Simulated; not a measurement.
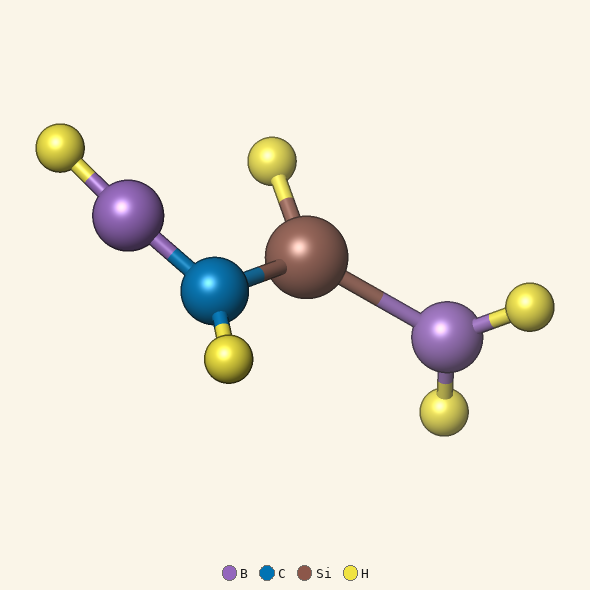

Charge +1, singlet. The geometry was computed by an optimisation with PBE0-D4/def2-TZVP. No frequency run is at hand to confirm it as a minimum. Method: RKS B3LYP-D4/def2-TZVPP.

### Give the dispersion correction at this level.

−25.2 kJ/mol.

Cost: the B3LYP-D4/def2-TZVPP run behind this (9 atoms in its input) took 3.2 s (wall time) on 2 threads of Arm Neoverse V1. The host was shared, and the program was a development build.
